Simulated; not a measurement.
# Run report: CH₆Ge, nudged elastic band

- system: CH₆Ge, SMILES [CH3][GeH3]
- method: CAM-B3LYP/6-31G**, RKS, dispersion D3(BJ)-ATM

The starting geometry was optimised with CAM-B3LYP-D3(BJ)-ATM/6-31G**. Figures and captions count atoms from 1; the log counts them from 0 in places.

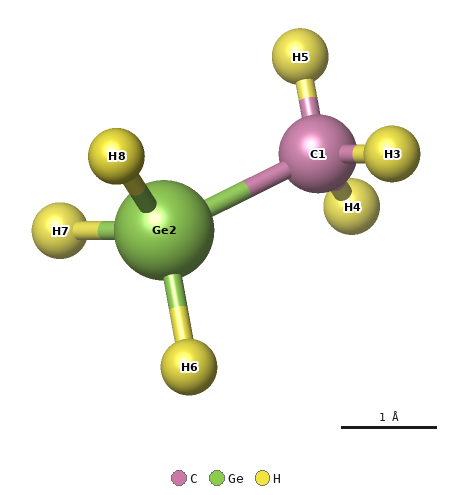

*The structure as given in the input (ball-and-stick view, seen at a tilt; atoms are numbered from 1 in the order of the input). Sticks mark near contacts.*

## Summary

```tsv
quantity	value
outcome	converged
highest image above the start	0.047 eV
highest image above the end	0.046 eV
dipole moment (one image of the band)	0.75 D
hardware	1 thread of Arm Neoverse V1, 24 GiB of memory available, shared host
wall time	2.2 min
peak memory	0.17 GiB
```

## The input
```yaml
crystal:
  periodic: [false, false, false]
  atoms:
    - symbol: C
      position_ang: [-0.310875, 0.190253, -0.971367]
    - symbol: Ge
      position_ang: [0.297133, -0.182019, 0.847392]
    - symbol: H
      position_ang: [-1.380825, 0.403736, -0.977047]
    - symbol: H
      position_ang: [0.218379, 1.052995, -1.378762]
    - symbol: H
      position_ang: [-0.124023, -0.669340, -1.616812]
    - symbol: H
      position_ang: [0.032808, 1.023585, 1.758853]
    - symbol: H
      position_ang: [1.802296, -0.479406, 0.859684]
    - symbol: H
      position_ang: [-0.442692, -1.397003, 1.422357]
basis:
  gaussian:
    orbitals: 6-31G_st__st_.json
total_charge: 0
hamiltonian:
  xc: {name: CAM-B3LYP}
  dispersion: d3bjatm
neb:
  images: 3
  max_iterations: 60
  climbing: true
  final_atoms:
    - {symbol: C, position_ang: [-0.311060, 0.190337, -0.971809]}
    - {symbol: Ge, position_ang: [0.297107, -0.182028, 0.847339]}
    - {symbol: H, position_ang: [-0.123906, 1.234416, -1.227663]}
    - {symbol: H, position_ang: [0.218038, -0.443242, -1.685410]}
    - {symbol: H, position_ang: [-1.381156, -0.003505, -1.060746]}
    - {symbol: H, position_ang: [-0.352679, 0.790384, 1.840715]}
    - {symbol: H, position_ang: [1.820760, -0.030211, 0.946132]}
    - {symbol: H, position_ang: [-0.075109, -1.613292, 1.255822]}
```

Launch command:
```bash
dft run input.yaml --threads 1 --pin off --max-ram 2610MiB --events-out events.jsonl --progress --plain --runs-dir runs
```

## Output
```
Functional definition: CAM-B3LYP
  name "CAM-B3LYP"
  parameter alpha = 0.19
  parameter beta = 0.46
  parameter omega = 0.33/bohr
  parameter ac = 0.81
  exchange = (1 - alpha - beta)*b88_x + beta*b88_x_sr(omega) + alpha*exact_x + beta*exact_x_lr(omega)
  correlation = (1 - ac)*vwn5_c + ac*lyp_c
854 factors; integrals over basis functions are off by at most 2.7e-4 eV
262 factors; integrals over basis functions are off by at most 7.2e-7 eV
mean field evaluation 1: about -57645.6230 eV, gradient 3.4e1 eV
mean field evaluation 2: about -57645.8041 eV, gradient 3.2e1 eV
mean field evaluation 4: about -57647.9627 eV, gradient 9.8e-1 eV
mean field evaluation 8: about -57647.9674 eV, gradient 2.3e-3 eV
mean field -57647.96740681 eV, -2118.5237270044 hartree, gradient 1.6e-5 eV, S^2 0.000000; 0 other end points of the search recorded, 0 dependent functions left out
the calculation of the forces begins
reference -57647.96750891 eV, -2118.5237307565 hartree; 22, 22 occupied and 58, 58 virtual orbitals, 854 factors
854 factors; integrals over basis functions are off by at most 6.0e-4 eV
262 factors; integrals over basis functions are off by at most 7.0e-7 eV
mean field evaluation 16: about -57647.9588 eV, gradient 1.7e0 eV
mean field -57647.96661706 eV, -2118.5236979816 hartree, gradient 1.6e-5 eV, S^2 0.000000; 0 other end points of the search recorded, 0 dependent functions left out
[... from here on the field's lines of each further geometry are left out, up to the last ...]
NEB iter   1: max|band force component| = 1.917e1 eV/Å  barrier→ = 5.4463 eV  barrier← = 5.4455 eV  Δτ_max = 0.1877 Å  (111 SCF iters)
NEB iter   2: max|band force component| = 1.939e0 eV/Å  barrier→ = 0.2748 eV  barrier← = 0.2740 eV  Δτ_max = 0.0415 Å  (81 SCF iters)
NEB iter   3: max|band force component| = 9.135e-1 eV/Å  barrier→ = 0.0991 eV  barrier← = 0.0983 eV  Δτ_max = 0.0392 Å  (72 SCF iters)
NEB iter   4: max|band force component| = 9.992e-2 eV/Å  barrier→ = 0.0476 eV  barrier← = 0.0468 eV  CI = image 2  Δτ_max = 0.0239 Å  (72 SCF iters)
the calculation of the forces begins
reference -57647.92217634 eV, -2118.5220648153 hartree; 22, 22 occupied and 58, 58 virtual orbitals, 854 factors
these checks for a lower state are left out or cut short: stability, starts, cluster_reference, orbital_swaps, neighbouring_geometries, increment
854 factors; integrals over basis functions are off by at most 2.6e-4 eV
262 factors; integrals over basis functions are off by at most 7.0e-7 eV
mean field -57647.93269199 eV, -2118.5224512584 hartree, gradient 1.4e-6 eV, S^2 0.000000; 0 other end points of the search recorded, 0 dependent functions left out
the calculation of the forces begins
reference -57647.93279342 eV, -2118.5224549859 hartree; 22, 22 occupied and 58, 58 virtual orbitals, 854 factors
NEB iter   5: max|band force component| = 4.809e-2 eV/Å  barrier→ = 0.0469 eV  barrier← = 0.0461 eV  CI = image 2  CI's point: of a kind that is not told: the force calls were inconclusive, a negative curvature could not be distinguished from the path's own, the only one lies far off the path, or fixed occupations may fill a level only in part  Δτ_max = 0.0000 Å  (588 SCF iters)
```

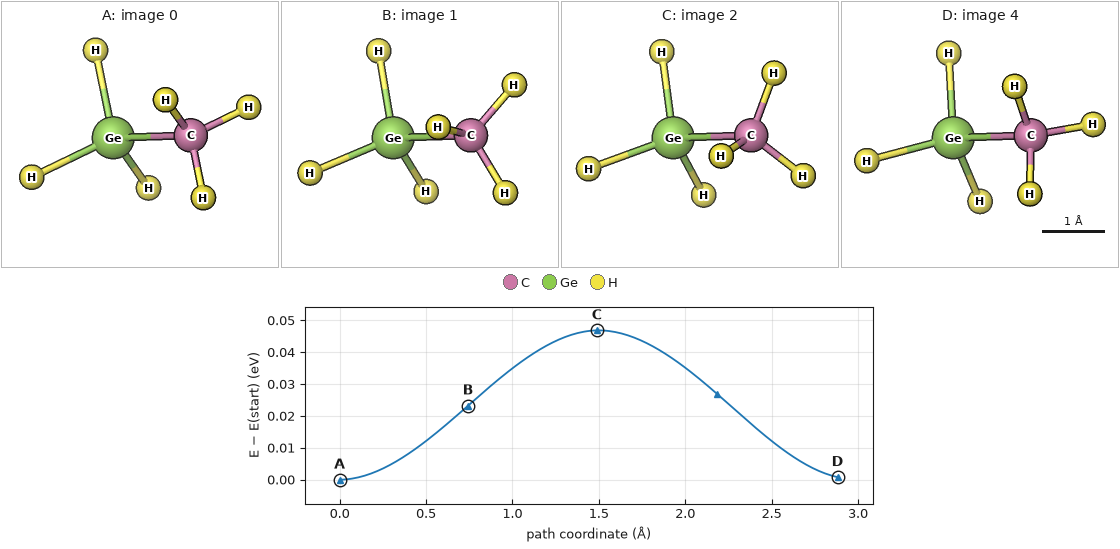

*Images of the last band (counted from 0; ball-and-stick, seen at a tilt) above the energy along the path; the line is a cubic interpolation that uses the forces.*

The highest image is number 2, 0.047 eV above the start and 0.046 eV above the end (the climbing image); the end lies 0.001 eV above the start. The path is 2.88 Å long. The band converged in 5 iterations.

```
Total energy: -57648.00748791 eV, -2118.5251999577 hartree
Atom 0 at    -0.313808     0.192039    -0.980146 Å, force     0.016077    -0.009866     0.048090 eV/Å
Atom 1 at     0.297391    -0.182177     0.848164 Å, force    -0.000233     0.000167    -0.000705 eV/Å
Atom 2 at    -0.990194     1.046960    -0.987091 Å, force    -0.006468     0.006887    -0.001314 eV/Å
Atom 3 at     0.535196     0.416662    -1.626035 Å, force     0.006445     0.002716    -0.006485 eV/Å
Atom 4 at    -0.841149    -0.670326    -1.388403 Å, force    -0.004237    -0.007001    -0.004927 eV/Å
Atom 5 at    -0.303829     0.818423     1.843581 Å, force    -0.008043     0.009117    -0.008764 eV/Å
Atom 6 at     1.825344    -0.086319     0.946626 Å, force     0.004143     0.003111    -0.014071 eV/Å
Atom 7 at    -0.116750    -1.592461     1.287602 Å, force    -0.007683    -0.005132    -0.011825 eV/Å
Dipole moment:    -0.048570     0.029733    -0.145284 e Å
this run last wrote the band of iteration 5 to runs//neb_band.json
```

## The last band as extended XYZ (Å, eV, eV/Å)
```
8
Properties=species:S:1:pos:R:3:forces:R:3 image=0 energy=-57648.05425
C    -0.3109    0.1903   -0.9714    0.0001  -0.0002  -0.0003
Ge    0.2971   -0.1820    0.8474    0.0003  -0.0002   0.0009
H    -1.3808    0.4037   -0.9770   -0.0009   0.0001  -0.0005
H     0.2184    1.0530   -1.3788    0.0000   0.0008  -0.0007
H    -0.1240   -0.6693   -1.6168    0.0001  -0.0003  -0.0009
H     0.0328    1.0236    1.7589    0.0002   0.0003   0.0006
H     1.8023   -0.4794    0.8597    0.0005  -0.0003   0.0003
H    -0.4427   -1.3970    1.4224   -0.0002  -0.0003   0.0006
8
Properties=species:S:1:pos:R:3:forces:R:3 image=1 energy=-57648.03097
C    -0.3122    0.1911   -0.9755    0.0029  -0.0017   0.0086
Ge    0.2972   -0.1821    0.8477    0.0018  -0.0011   0.0053
H    -1.2496    0.7484   -0.9564   -0.0143  -0.0179   0.0026
H     0.4314    0.7820   -1.5115   -0.0062   0.0208   0.0078
H    -0.4736   -0.7398   -1.5204    0.0218  -0.0036  -0.0065
H    -0.1580    0.9229    1.8095    0.0085   0.0155  -0.0065
H     1.8281   -0.2636    0.9027    0.0042  -0.0145  -0.0112
H    -0.2713   -1.5161    1.3482   -0.0186   0.0027  -0.0001
8
Properties=species:S:1:pos:R:3:forces:R:3 image=2 energy=-57648.00739
C    -0.3138    0.1920   -0.9801    0.0161  -0.0099   0.0481
Ge    0.2974   -0.1822    0.8482   -0.0002   0.0002  -0.0007
H    -0.9902    1.0470   -0.9871   -0.0065   0.0069  -0.0013
H     0.5352    0.4167   -1.6260    0.0064   0.0027  -0.0065
H    -0.8411   -0.6703   -1.3884   -0.0042  -0.0070  -0.0049
H    -0.3038    0.8184    1.8436   -0.0080   0.0091  -0.0088
H     1.8253   -0.0863    0.9466    0.0041   0.0031  -0.0141
H    -0.1168   -1.5925    1.2876   -0.0077  -0.0051  -0.0118
8
Properties=species:S:1:pos:R:3:forces:R:3 image=3 energy=-57648.02736
C    -0.3125    0.1912   -0.9762    0.0048  -0.0029   0.0143
Ge    0.2973   -0.1821    0.8479    0.0003  -0.0002   0.0008
H    -0.6651    1.2202   -1.0562    0.0204   0.0095  -0.0029
H     0.5028    0.0482   -1.6864   -0.0022  -0.0225  -0.0019
H    -1.1301   -0.4773   -1.2481   -0.0165   0.0120   0.0100
H    -0.4316    0.7123    1.8590   -0.0179  -0.0049  -0.0028
H     1.8038    0.0754    0.9814    0.0011   0.0182  -0.0045
H     0.0277   -1.6451    1.2229    0.0100  -0.0091  -0.0130
8
Properties=species:S:1:pos:R:3:forces:R:3 image=4 energy=-57648.05345
C    -0.3110    0.1903   -0.9718    0.0008  -0.0004   0.0023
Ge    0.2971   -0.1820    0.8473   -0.0004   0.0024   0.0016
H    -0.3322    1.2664   -1.1515    0.0054  -0.0029  -0.0023
H     0.3606   -0.2707   -1.6977   -0.0054  -0.0035   0.0013
H    -1.3153   -0.2081   -1.1246    0.0001   0.0064   0.0014
H    -0.5714    0.5656    1.8678   -0.0021  -0.0038  -0.0021
H     1.7534    0.2659    1.0293   -0.0018   0.0042   0.0000
H     0.2110   -1.6845    1.1456    0.0034  -0.0025  -0.0022
```

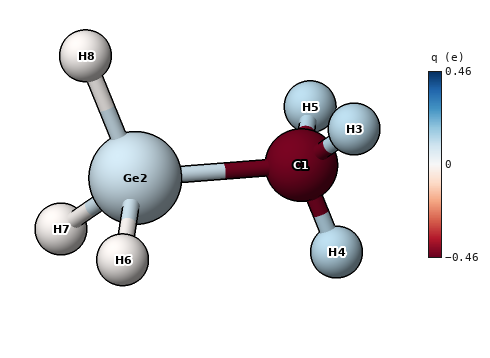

*Mulliken charges, as the colour of each atom (ball-and-stick view, seen at a tilt; atoms are numbered from 1 in the order of the input).*

By element: C −0.44, Ge +0.10 and H −0.01 to +0.13 e.
